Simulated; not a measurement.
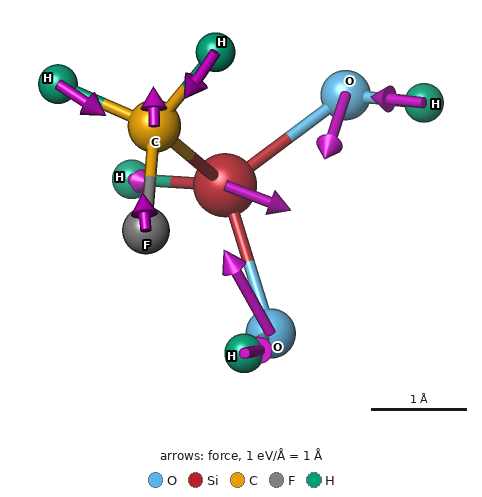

Starting geometry of CH5FO2Si with the computed forces as purple arrows. Style: ball-and-stick. Shown from a free direction.

The start comes from PBE-D4/def2-SVP.

All numbers below come from RKS PBE0-D4/def2-TZVP.

The input:
```yaml
crystal:
  periodic: [false, false, false]
  atoms:
    - {symbol: O, position_ang: [-1.481759, -0.903641, -0.472782]}
    - {symbol: Si, position_ang: [0.170694, -0.631857, -0.462336]}
    - {symbol: O, position_ang: [0.989754, -1.714449, 0.515232]}
    - {symbol: C, position_ang: [0.298166, 1.185002, 0.167014]}
    - {symbol: F, position_ang: [-1.002399, 1.732262, 0.197611]}
    - {symbol: H, position_ang: [-1.941142, -0.072148, -0.234306]}
    - {symbol: H, position_ang: [0.807671, -0.819951, -1.801054]}
    - {symbol: H, position_ang: [0.580804, -1.883626, 1.382342]}
    - {symbol: H, position_ang: [0.935959, 1.824221, -0.483583]}
    - {symbol: H, position_ang: [0.725353, 1.232989, 1.194661]}
basis:
  gaussian: {orbitals: def2-TZVP}
hamiltonian: {xc: pbe0, dispersion: d4}
relax: {f_tol: 0.005, max_steps: 150}
```

Run as
```bash
dft run in.yaml --threads 4 --pin off --events-out ev --progress --plain --max-ram 10444MiB
```

Q: Is this structure relaxed? If not, where do the atoms go?

A: It isn't relaxed: the largest force vector, on O1, is 1.09 eV/Å. The final displacements have little in common with the starting forces (cosine between the two patterns 0.20). Over 19 accepted moves (22 points after the start) the energy falls by 0.101 eV. Largest force component: 0.84 eV/Å at the start, 0.0021 eV/Å at the end. The line search rejected the trial steps at points 12, 14, 17 of the run, counted from 0. The forces were under the threshold at step 18 (counted from 0), but the run went on from there. The atom that moves furthest after the best rigid fit is F5 (0.57 Å). Largest moves by element: F 0.57 Å, H 0.48 Å, O 0.29 Å, Si 0.08 Å, C 0.04 Å. Near-neighbour distances that change, for instance: Si2–O3 1.673 → 1.634 Å, Si2–C4 1.927 → 1.892 Å, O1–Si2 1.675 → 1.640 Å, O1–H6 0.979 → 0.960 Å. Among the angles between lasting bonds that change: Si2–O1–H6 108.9° → 116.1°, O1–Si2–C4 102.7° → 106.8°, O1–Si2–O3 112.4° → 109.6°. Among other motions, groups turn about Si2–C4 by about 35°, O1–Si2 by about 25°. Cost: 62 s on 4 threads of Arm Neoverse V1, with other jobs on the host.
